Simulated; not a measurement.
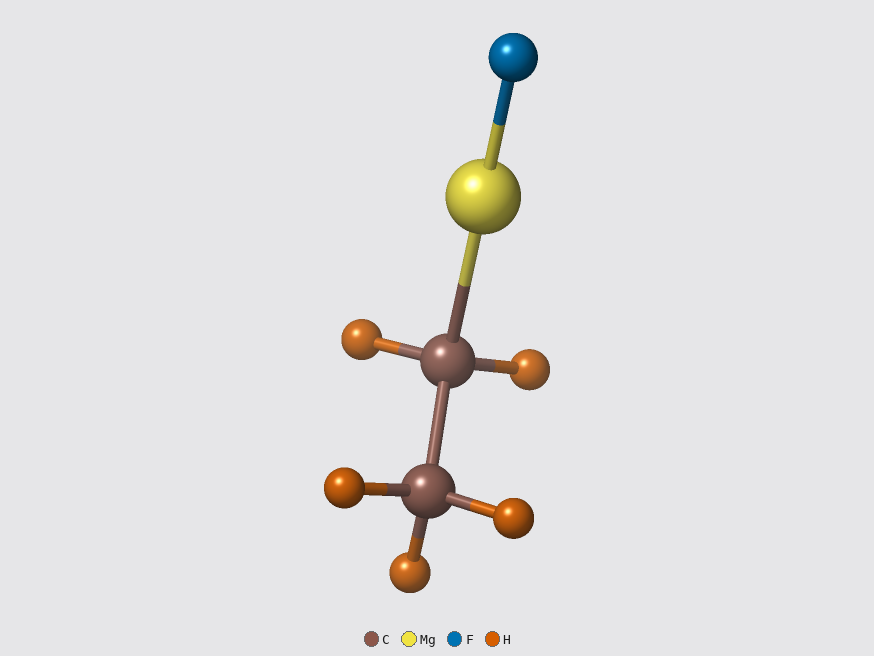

The structure as it stands in the input.

The calculation was set up as follows.

```yaml
crystal:
  periodic: [false, false, false]
  atoms:
    - {symbol: C, position_ang: [-0.415410, 1.101377, 0.035439]}
    - {symbol: C, position_ang: [-0.064630, -0.289595, 0.566962]}
    - {symbol: Mg, position_ang: [0.850932, -1.598897, -0.776079]}
    - {symbol: F, position_ang: [1.623856, -2.707813, -1.904392]}
    - {symbol: H, position_ang: [-1.107994, 1.056679, -0.810269]}
    - {symbol: H, position_ang: [-0.891456, 1.728534, 0.798356]}
    - {symbol: H, position_ang: [0.468542, 1.645343, -0.310430]}
    - {symbol: H, position_ang: [0.593684, -0.199079, 1.439620]}
    - {symbol: H, position_ang: [-0.969126, -0.782748, 0.943493]}
basis:
  gaussian: {orbitals: "6-31G*"}
hamiltonian: {xc: {name: revPBE}}
md: {timestep: 1 fs, n_steps: 20, ensemble: nvt_langevin, temperature: 1500, initial_velocities: maxwell_boltzmann, friction: 0.01, seed: 269}
```

It was started with:

```sh
dft run in.yaml --threads 2 --pin off --events-out ev --progress --plain --max-ram 32768MiB --backend cpu
```

Result (its end):

```
mean field -10314.08095843 eV, -379.0354840870 hartree, gradient 3.0e-5 eV, S^2 0.000000; 1 other end points of the search recorded, 0 dependent functions left out
the calculation of the forces begins
reference -10314.08102351 eV, -379.0354864790 hartree; 19, 19 occupied and 55, 55 virtual orbitals, 892 factors
md step    20: t =    20.00 fs  T =   666.3 K  F+E_penalty+E_count = -10314.08095843 eV  E_kin = 0.775125 eV  (27 SCF iters)
Total energy: -10314.08102351 eV, -379.0354864790 hartree
Atom 0 at    -0.366504     1.307774    -0.022191 Å, force     3.322502    -1.899155     1.270403 eV/Å
Atom 1 at    -0.131428    -0.186468     0.484368 Å, force     3.701531     2.317490     0.334694 eV/Å
Atom 2 at     0.883445    -1.700636    -0.798485 Å, force    -0.471413     0.867391     0.478896 eV/Å
Atom 3 at     1.800148    -2.807017    -1.814354 Å, force     0.100923    -0.178989    -0.105040 eV/Å
Atom 4 at    -0.763240     1.213973    -0.940871 Å, force    -1.051962     0.233286    -4.284150 eV/Å
Atom 5 at    -1.075792     1.862576     0.450181 Å, force    -2.737420     1.371626     2.536143 eV/Å
Atom 6 at     0.504592     1.999844     0.035071 Å, force     0.172583    -0.703669    -0.533216 eV/Å
Atom 7 at     0.685593     0.037811     1.326066 Å, force    -1.746463    -1.232454    -0.804874 eV/Å
Atom 8 at    -1.052133    -0.558930     0.836950 Å, force    -1.290280    -0.775527     1.107144 eV/Å
Dipole moment:    -0.230863     0.164902     0.222975 e Å
```

Self-consistency was reached.

The calculation behind this (9 atoms in its input) took 54 s on 2 threads (processor not recorded). The program was a development build.
